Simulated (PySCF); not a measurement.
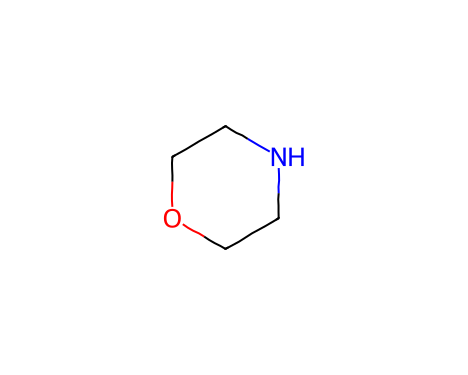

A structural formula.

**Transcribe the drawing into SMILES.**

C1COCCN1

**Give the formula, hydrogens included.**

C4H9NO.

**An optimisation with PBE0-D3(BJ)/def2-SVP gave a structure of which point group?**

Cs.

More results for the same structure follow; atom numbers are the same in all pictures, views and colours differ. Computed geometry: PBE0-D3(BJ)/def2-SVP optimisation. No frequency run is at hand to confirm it as a minimum.

Shape

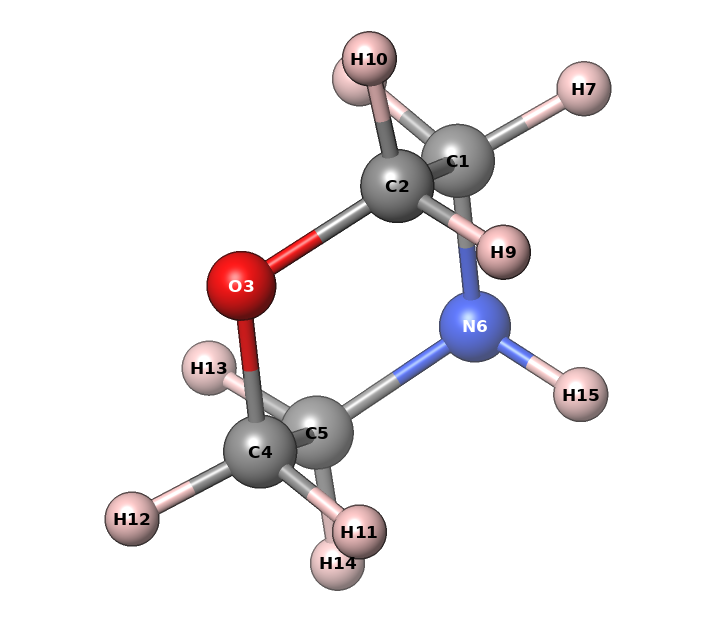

C5 lies behind C4. The molecule seen a little off the C4–C5 bond, C4 in front. Distant atoms are faded towards the background colour. No frequency run is at hand to confirm it as a minimum.

**What is the torsion angle O3–C4–C5–N6? The sign is positive where the front bond must turn clockwise to cover the back bond.**

54°, synclinal (gauche). The bonds about C4–C5 are staggered.

Dipole moment

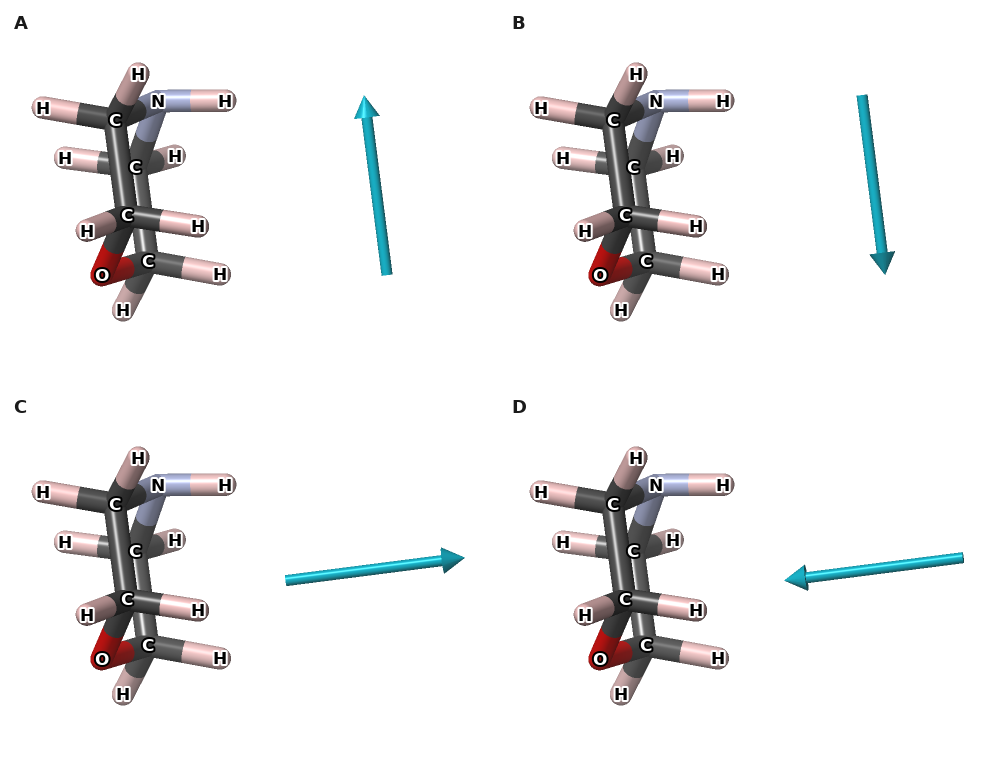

The same molecule four times, each with an arrow. No frequency run is at hand to confirm it as a minimum. Level of theory: PBE0/IGLO-III, gas phase (PySCF 2.14.0).

**Which arrow points along the dipole moment, from the negative to the positive end?**

C. The dipole moment is 1.19 D.

NMR shielding

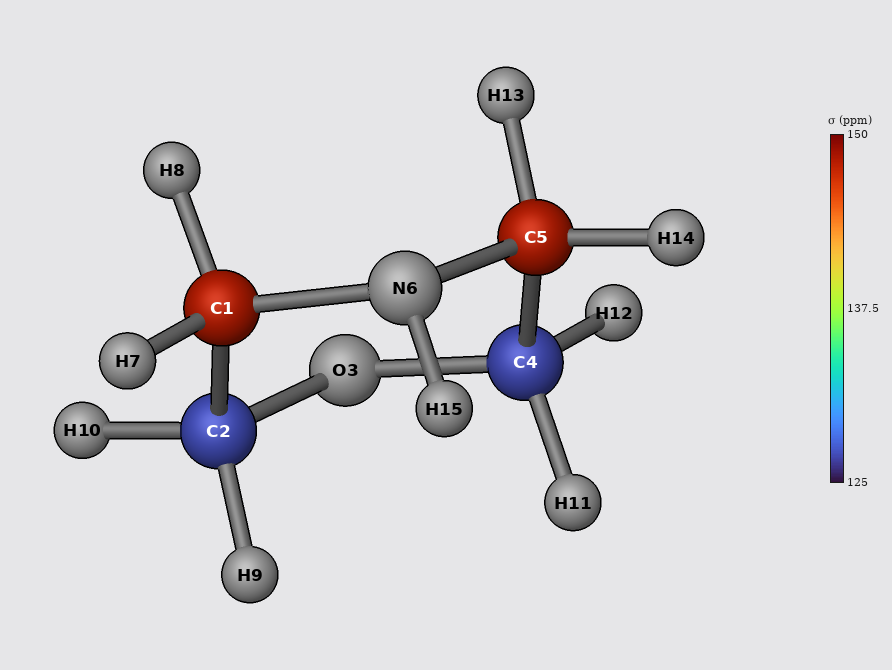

Atoms are coloured by their isotropic NMR shieldings (C only, the others grey). No frequency run is at hand to confirm it as a minimum. Level of theory: GIAO PBE0/aug-cc-pVDZ NMR shielding, non-relativistic, gas phase (PySCF 2.14.0).

List the isotropic NMR shieldings of the C atoms.

| atom | σ (ppm) |
| --- | --- |
| C1 | 148.1 |
| C2 | 127.1 |
| C4 | 127.0 |
| C5 | 148.1 |

Spin–spin coupling

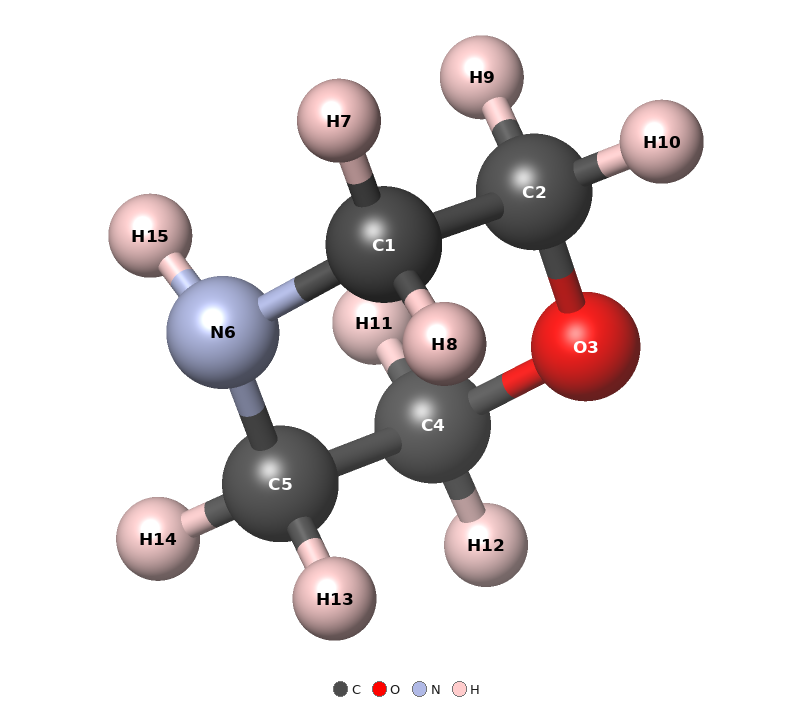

No frequency run is at hand to confirm it as a minimum. Properties computed with CAM-B3LYP/pcJ-1 indirect spin-spin coupling, non-relativistic, gas phase (PySCF 2.14.0). Isotopes: 13C, 1H, 15N, 17O.

Give the spin–spin coupling constants of these pairs, with the number of bonds between them: C1/N6, N6/H15, C2/N6, N6/H9.

```csv
pair,bonds apart,J (Hz)
"C1, N6",1,−5.2
"N6, H15",1,−67.2
"C2, N6",2,−0.6
"N6, H9",3,−1.0
```

Wall time of the runs with 15 atoms in the input: PBE0/aug-cc-pVDZ NMR shielding, 24 s; PBE0/IGLO-III NMR shielding, 38 s; PBE0-D3(BJ)/def2-SVP geometry optimisation, 42 s; CAM-B3LYP/pcJ-1 indirect spin-spin coupling, 70 s. They ran on one thread of Arm Neoverse V1. The times give a sense of scale, and aren't a controlled comparison. The hosts were shared with other jobs.
